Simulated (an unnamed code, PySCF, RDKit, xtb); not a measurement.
# Which structure has the formula B2SiH5ClO?, part 3 of 3

Given the formula B2SiH5ClO and nothing else, which arrangement of the atoms is the most stable in the gas at 298.15 K, and what are its properties?

xtb, the unnamed code and PySCF; isolated molecules. Earlier steps stand in the parts before.

### Step 14. Density, orbitals and dipole (PBE0/def2-TZVPD)

input.yaml reads:

```yaml
crystal:
  periodic: [false, false, false]
  atoms:
    - {symbol: B, position_ang: [1.241882, -0.134192, -1.881045]}
    - {symbol: B, position_ang: [0.799424, -0.774600, 0.680145]}
    - {symbol: Cl, position_ang: [2.164742, -1.402234, 1.633684]}
    - {symbol: O, position_ang: [1.021761, -0.456217, -0.596139]}
    - {symbol: Si, position_ang: [-1.009815, -0.574919, 1.574919]}
    - {symbol: H, position_ang: [1.080115, -0.986957, -2.720773]}
    - {symbol: H, position_ang: [1.585604, 0.994800, -2.137538]}
    - {symbol: H, position_ang: [-2.046133, -0.050408, 0.632485]}
    - {symbol: H, position_ang: [-1.458797, -1.901925, 2.098502]}
    - {symbol: H, position_ang: [-0.892277, 0.362690, 2.734288]}
basis:
  gaussian: {orbitals: def2-TZVPD}
hamiltonian: {xc: {name: PBE0}}
output: {forces: true, orbitals: {seedname: orbitals}}
```

Started as:

```
$ dft run input.yaml --threads 2 --pin off --max-ram 4350MiB --events-out events.jsonl --progress --plain --runs-dir runs
```

Standard output (excerpt; [...] marks lines left out):

```text
Warning: RAYON_NUM_THREADS=2 ignored (pool sized by the plan → 2); use --threads N
Functional definition: PBE0
  name "PBE0"
[...]
1373 factors; their error is unknown
[...]
mean field -23874.20939167 eV, -877.3610126236 hartree, gradient 3.3e-5 eV, S^2 0.000000; 0 other end points of the search recorded, 0 dependent functions left out
[...]
reference -23874.20944146 eV, -877.3610144532 hartree; 27, 27 occupied and 221, 221 virtual orbitals, 1373 factors
[...]
Atom 5 at     1.080115    -0.986957    -2.720773 Å, force     0.035001     0.191773     0.191271 eV/Å
Atom 6 at     1.585604     0.994800    -2.137538 Å, force    -0.079275    -0.254669     0.060005 eV/Å
Atom 7 at    -2.046133    -0.050408     0.632485 Å, force     0.112152    -0.048221     0.071310 eV/Å
Atom 8 at    -1.458797    -1.901925     2.098502 Å, force     0.048755     0.116696    -0.060759 eV/Å
Atom 9 at    -0.892277     0.362690     2.734288 Å, force    -0.000083    -0.079619    -0.115398 eV/Å
Dipole moment:    -0.101832     0.076294    -0.172664 e Å
```

Run time: 7.8 s. Hardware: 2 threads of Intel Xeon 6975P-C (Granite Rapids), shared host; peak memory 0.76 GiB.

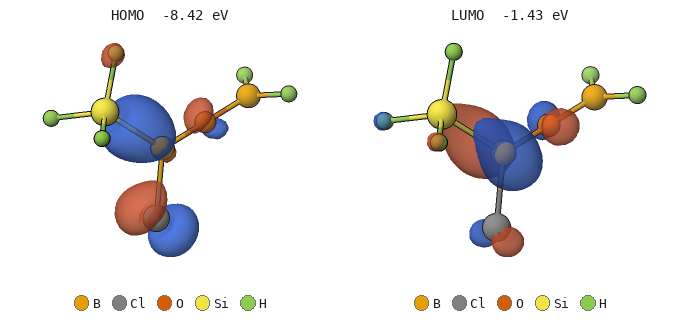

Frontier orbitals of this run, surfaces at ±0.2 Å^-3/2.

### Step 15. Frequencies after a tight-binding relaxation (GFN2-xTB)

start.xyz reads:

```xyz
10
c011a
B      1.241882    -0.134192    -1.881045
B      0.799424    -0.774600     0.680145
Cl     2.164742    -1.402234     1.633684
O      1.021761    -0.456217    -0.596139
Si    -1.009815    -0.574919     1.574919
H      1.080115    -0.986957    -2.720773
H      1.585604     0.994800    -2.137538
H     -2.046133    -0.050408     0.632485
H     -1.458797    -1.901925     2.098502
H     -0.892277     0.362690     2.734288
```

Started as:

```
$ xtb start.xyz --gfn 2 --ohess tight
```

Standard output (excerpt; [...] marks lines left out):

```text
[...]
         ::                     SUMMARY                     ::
         :::::::::::::::::::::::::::::::::::::::::::::::::::::
         :: total energy             -15.477188579029 Eh    ::
         :: gradient norm              0.000226729553 Eh/a0 ::
         :: HOMO-LUMO gap              3.861089638416 eV    ::
         ::.................................................::
         :: SCC energy               -15.581418335383 Eh    ::
         :: -> isotropic ES            0.067720840284 Eh    ::
         :: -> anisotropic ES          0.003768612761 Eh    ::
         :: -> anisotropic XC          0.000080643863 Eh    ::
         :: -> dispersion             -0.005974413931 Eh    ::
         :: repulsion energy           0.104229756354 Eh    ::
         :: add. restraining           0.000000000000 Eh    ::
         :: total charge              -0.000000000000 e     ::
         :::::::::::::::::::::::::::::::::::::::::::::::::::::
[...]
          | TOTAL ENERGY              -15.477188579189 Eh   |
          | TOTAL ENTHALPY            -15.414332181578 Eh   |
          | TOTAL FREE ENERGY         -15.456018044395 Eh   |
          | GRADIENT NORM               0.000226230004 Eh/α |
[...]
```

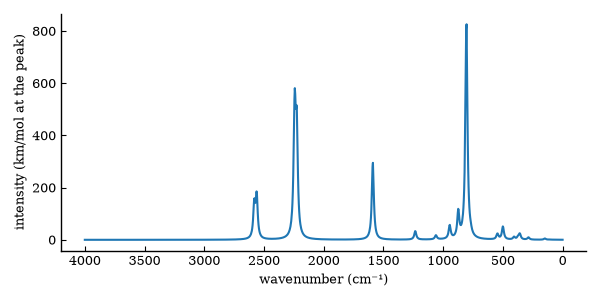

Harmonic infrared spectrum, unscaled, lines broadened by 10 cm⁻¹.

### Step 16. Electronic excitations (TD-PBE0/def2-SVPD)

An in-house driver calls PySCF's response routines at TD-PBE0/def2-SVPD; it has no typed input.

Standard output:

```text
coarse grid: 9608 points
cycle   1  E = -876.8123827311  dE =  2.640e-01  |g| = 5.375e-01  |ddm| = 3.819e+00
cycle   2  E = -876.7027227046  dE =  1.097e-01  |g| = 9.335e-01  |ddm| = 1.154e+00
cycle   3  E = -876.8680627001  dE = -1.653e-01  |g| = 7.201e-02  |ddm| = 7.112e-01
cycle   4  E = -876.8690996861  dE = -1.037e-03  |g| = 3.460e-02  |ddm| = 1.951e-01
cycle   5  E = -876.8694400960  dE = -3.404e-04  |g| = 5.948e-03  |ddm| = 6.845e-02
cycle   6  E = -876.8694502073  dE = -1.011e-05  |g| = 1.356e-03  |ddm| = 1.364e-02
cycle   7  E = -876.8694507846  dE = -5.774e-07  |g| = 1.577e-04  |ddm| = 2.971e-03
final grid: 84160 points
cycle   8  E = -876.9758572383  dE = -1.922e-05  |g| = 5.516e-03  |ddm| = 4.704e-02
cycle   9  E = -876.9758484204  dE =  8.818e-06  |g| = 9.034e-03  |ddm| = 1.304e-02
cycle  10  E = -876.9758634205  dE = -1.500e-05  |g| = 5.552e-04  |ddm| = 6.974e-03
cycle  11  E = -876.9758635203  dE = -9.985e-08  |g| = 1.511e-04  |ddm| = 1.517e-03
cycle  12  E = -876.9758635259  dE = -5.604e-09  |g| = 5.799e-05  |ddm| = 3.447e-04
cycle  13  E = -876.9758635268  dE = -8.790e-10  |g| = 1.069e-05  |ddm| = 1.100e-04
converged SCF energy = -876.9758635268

Static polarisability (au): isotropic 79.220, principal 62.825 80.694 94.141

Singlet excitations
state   eV       nm        f      main configurations
  1   5.5889    221.8   0.00830   H->L 0.98
  2   5.9472    208.5   0.00001   H-1->L+1 0.94
  3   6.2668    197.8   0.04058   H->L+1 0.95
  4   6.5740    188.6   0.00334   H-2->L 0.90, H-4->L 0.08
  5   6.6368    186.8   0.23461   H-1->L 0.91
  6   7.2237    171.6   0.11939   H-3->L 0.95
  7   7.2265    171.6   0.00671   H-4->L 0.90, H-2->L 0.08
  8   7.3624    168.4   0.12313   H-2->L+1 0.95

Triplet excitations (Tamm-Dancoff, eV): 4.6633 5.3468 5.7730
```

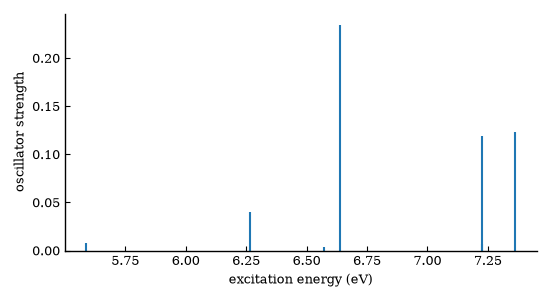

Vertical excitations as sticks.

The roots found:

| excited state | energy (eV) | strength |
| --- | --- | --- |
| 1 | 5.589 | 0.0083 |
| 2 | 5.947 | 0.0000 |
| 3 | 6.267 | 0.0406 |
| 4 | 6.574 | 0.0033 |
| 5 | 6.637 | 0.2346 |
| 6 | 7.224 | 0.1194 |
| 7 | 7.226 | 0.0067 |
| 8 | 7.362 | 0.1231 |

### Step 17. NMR shieldings (GIAO PBE0/pcSseg-1)

An in-house driver calls PySCF's response routines at GIAO PBE0/pcSseg-1; it has no typed input.

Standard output:

```text
coarse grid: 9608 points
cycle   1  E = -877.1516567059  dE =  2.958e-01  |g| = 5.686e-01  |ddm| = 2.680e+00
cycle   2  E = -877.0370331521  dE =  1.146e-01  |g| = 9.770e-01  |ddm| = 8.231e-01
cycle   3  E = -877.2100528528  dE = -1.730e-01  |g| = 8.228e-02  |ddm| = 5.514e-01
cycle   4  E = -877.2113586096  dE = -1.306e-03  |g| = 3.791e-02  |ddm| = 1.181e-01
cycle   5  E = -877.2117066707  dE = -3.481e-04  |g| = 5.420e-03  |ddm| = 3.906e-02
cycle   6  E = -877.2117137392  dE = -7.068e-06  |g| = 2.130e-03  |ddm| = 7.551e-03
final grid: 84160 points
cycle   7  E = -877.2475643347  dE = -2.448e-05  |g| = 7.288e-03  |ddm| = 1.532e-02
cycle   8  E = -877.2475497861  dE =  1.455e-05  |g| = 1.173e-02  |ddm| = 9.143e-03
cycle   9  E = -877.2475735421  dE = -2.376e-05  |g| = 8.156e-04  |ddm| = 6.321e-03
cycle  10  E = -877.2475737069  dE = -1.648e-07  |g| = 1.617e-04  |ddm| = 8.957e-04
cycle  11  E = -877.2475737132  dE = -6.291e-09  |g| = 3.653e-05  |ddm| = 1.653e-04
cycle  12  E = -877.2475737135  dE = -3.270e-10  |g| = 1.416e-05  |ddm| = 5.871e-05
converged SCF energy = -877.2475737135

GIAO shielding tensors (ppm)
atom      isotropic    diamagn.    paramagn.     s11        s22        s33       span
  0 B       55.899     195.454    -139.554      3.804     57.671    106.223    102.419
  1 B       56.946     196.991    -140.045     13.072     61.886     95.881     82.810
  2 Cl     680.166    1147.668    -467.501    366.309    802.214    871.976    505.667
  3 O       -9.641     390.911    -400.552   -132.156     23.425     79.808    211.964
  4 Si     453.701     879.259    -425.558    428.291    454.735    478.078     49.787
  5 H       25.775      28.818      -3.042     25.217     25.458     26.651      1.434
  6 H       25.776      29.486      -3.710     25.216     25.459     26.652      1.436
  7 H       27.938      28.747      -0.809     24.557     25.986     33.272      8.714
  8 H       27.522      27.682      -0.160     24.468     26.123     31.975      7.507
  9 H       27.517      27.884      -0.367     24.486     26.097     31.969      7.483
```

Isotropic shieldings, averaged over atoms that the bond graph makes equivalent (absolute, not shifts):

| atoms | shielding (ppm) |
| --- | --- |
| B1 | 55.9 |
| B2 | 56.9 |
| Cl3 | 680.2 |
| O4 | -9.6 |
| Si5 | 453.7 |
| H6, H7 | 25.78 |
| H8, H9, H10 | 27.66 |

### Step 18. The cation at the same geometry (PBE0/def2-TZVPD)

Edit input.yaml of step 14 so:

```diff
@@ -14,4 +14,9 @@
 basis:
-  gaussian: {orbitals: def2-TZVPD}
-hamiltonian: {xc: {name: PBE0}}
-output: {forces: true, orbitals: {seedname: orbitals}}
+  gaussian:
+    orbitals: def2-TZVPD
+total_charge: 1
+magnetization:
+  spin_polarized: true
+  initial_magnetization: 1
+hamiltonian:
+  xc: {name: PBE0}
```

Started as:

```
$ dft run input.yaml --threads 2 --pin off --max-ram 4350MiB --events-out events.jsonl --progress --plain --runs-dir runs
```

Standard output (excerpt; [...] marks lines left out):

```text
Warning: RAYON_NUM_THREADS=2 ignored (pool sized by the plan → 2); use --threads N
Functional definition: PBE0
  name "PBE0"
[...]
1373 factors; their error is unknown
[...]
mean field -23863.85152590 eV, -876.9803680775 hartree, gradient 6.5e-6 eV, S^2 0.755375; 5 other end points of the search recorded, 0 dependent functions left out
reference -23863.85157366 eV, -876.9803698326 hartree; 27, 26 occupied and 221, 222 virtual orbitals, 1373 factors
Total energy: -23863.85157366 eV, -876.9803698326 hartree
```

Wall time 2 min (2 threads of Intel Xeon 6975P-C (Granite Rapids), shared host); peak memory 1.2 GiB.

Difference from the parent: 10.36 eV.

### Step 19. The anion at the same geometry (PBE0/def2-TZVPD)

Edit input.yaml of step 18 so:

```diff
@@ -16,3 +16,2 @@
     orbitals: def2-TZVPD
-total_charge: 1
 magnetization:
@@ -20,3 +19,6 @@
   initial_magnetization: 1
+scf:
+  lower_state_search: off
 hamiltonian:
   xc: {name: PBE0}
+total_charge: -1
```

Started as:

```
$ dft run input.yaml --threads 2 --pin off --max-ram 4350MiB --events-out events.jsonl --progress --plain --runs-dir runs
```

Standard output (excerpt; [...] marks lines left out):

```text
Warning: RAYON_NUM_THREADS=2 ignored (pool sized by the plan → 2); use --threads N
Functional definition: PBE0
  name "PBE0"
[...]
1373 factors; their error is unknown
[...]
mean field -23874.03043659 eV, -877.3544361455 hartree, gradient 2.6e-6 eV, S^2 0.756145; 0 other end points of the search recorded, 0 dependent functions left out
reference -23874.03048952 eV, -877.3544380908 hartree; 28, 27 occupied and 220, 221 virtual orbitals, 1373 factors
Total energy: -23874.03048952 eV, -877.3544380908 hartree
Checks for a lower state left out: stability, starts, cluster_reference, orbital_swaps, neighbouring_geometries, increment
```

Wall time 27 s (2 threads of Intel Xeon 6975P-C (Granite Rapids), shared host); peak memory 1.2 GiB.

Parent less the species with the added electron: -0.18 eV. The extra electron isn't bound at this geometry, so the number measures the basis, not the molecule.

### Step 20. The triplet at the same geometry (PBE0/def2-TZVPD)

input.yaml reads:

```yaml
crystal:
  periodic: [false, false, false]
  atoms:
    - symbol: B
      position_ang: [1.241882, -0.134192, -1.881045]
    - symbol: B
      position_ang: [0.799424, -0.774600, 0.680145]
    - symbol: Cl
      position_ang: [2.164742, -1.402234, 1.633684]
    - symbol: O
      position_ang: [1.021761, -0.456217, -0.596139]
    - symbol: Si
      position_ang: [-1.009815, -0.574919, 1.574919]
    - symbol: H
      position_ang: [1.080115, -0.986957, -2.720773]
    - symbol: H
      position_ang: [1.585604, 0.994800, -2.137538]
    - symbol: H
      position_ang: [-2.046133, -0.050408, 0.632485]
    - symbol: H
      position_ang: [-1.458797, -1.901925, 2.098502]
    - symbol: H
      position_ang: [-0.892277, 0.362690, 2.734288]
basis:
  gaussian:
    orbitals: def2-TZVPD
hamiltonian:
  xc: pbe0
magnetization:
  spin_polarized: true
  initial_magnetization: 2
```

Started as:

```
$ dft run input.yaml --threads 2 --pin off --max-ram 4350MiB --events-out events.jsonl --progress --plain --runs-dir runs
```

Standard output (excerpt; [...] marks lines left out):

```text
Warning: RAYON_NUM_THREADS=2 ignored (pool sized by the plan → 2); use --threads N
Functional definition: PBE0
  name "PBE0"
[...]
1373 factors; their error is unknown
[...]
mean field -23869.58006050 eV, -877.1908878411 hartree, gradient 1.5e-5 eV, S^2 2.005870; 2 other end points of the search recorded, 0 dependent functions left out
reference -23869.58011622 eV, -877.1908898886 hartree; 28, 26 occupied and 220, 222 virtual orbitals, 1373 factors
Total energy: -23869.58011622 eV, -877.1908898886 hartree
```

Run time: 14 s. Hardware: 2 threads of Intel Xeon 6975P-C (Granite Rapids), shared host; peak memory 0.9 GiB.

It lies 4.63 eV above the singlet.

### Step 21. Outcome

This closing draws on all 3 parts.

| quantity | value |
| --- | --- |
| lowest structure found | BOB([SiH3])Cl, singlet, Cs |
| next finalist | [SiH3]BOBCl, singlet, 0.2 kcal/mol higher in G |
| share at equilibrium, among the finalists | 58.1 % |
| funnel | 68 starts, 62 minima at GFN2-xTB, 20 screening runs, 1 rescued, 6 relaxed, 4 ranked |
| harmonic wavenumbers, lowest and highest (r2SCAN-D4/def2-SVP) | 62 and 2670 cm⁻¹ |
| rotational constants, same geometry | 0.09433, 0.08075, 0.04471 cm⁻¹ |
| dipole moment (PBE0/def2-TZVPD) | 1.03 D |
| HOMO energy (PBE0/def2-TZVPD) | -8.42 eV |
| LUMO energy (PBE0/def2-TZVPD) | -1.43 eV |
| HOMO–LUMO gap (PBE0/def2-TZVPD) | 6.99 eV |
| lowest excitation (TD-PBE0/def2-SVPD) | 5.59 eV (f = 0.008) |
| strongest of the states computed, same level | 6.64 eV (f = 0.235) |
| lowest triplet excitation, same level, Tamm-Dancoff | 4.66 eV |
| vertical ionisation energy | 10.36 eV |
| vertical electron affinity | -0.18 eV (unbound: the value depends on the basis) |
| vertical triplet less singlet | +4.63 eV |

What this shows: The search ends on `BOB([SiH3])Cl`. Its margin of 0.2 kcal/mol is inside the likely error of CCSD(T)/def2-SVP + MP2/def2-TZVPP - MP2/def2-SVP with harmonic terms (about 1.5 kcal/mol), so the order of the first two is not settled. The thermal terms turn the order: in electronic energy alone `[BH]1[O][SiH2][BH2][Cl]1` ‡ is lowest. With modes this soft, harmonic terms can't settle so small a difference. r2SCAN-D4/def2-SVP, r2SCAN-D4/def2-SVP, relaxed, HF/def2-SVP and MP2/def2-SVP already put its bonding pattern lowest among the structures in one piece; GFN2-xTB favours the singlet [BH]1[O][SiH2][BH2][Cl]1 ‡; HF/STO-3G favours the singlet BOB[SiH2]Cl. 3 minima inside the window were never screened. The search is not exhaustive (a finite list of starts, one conformer a finalist), so a lower isomer can't be ruled out. Patterns outside the rules of the enumeration were met only by chance.

‡ marks the bonded skeleton alone, with all bonds drawn single: no Lewis structure was assigned that passes a check against the bond lengths.
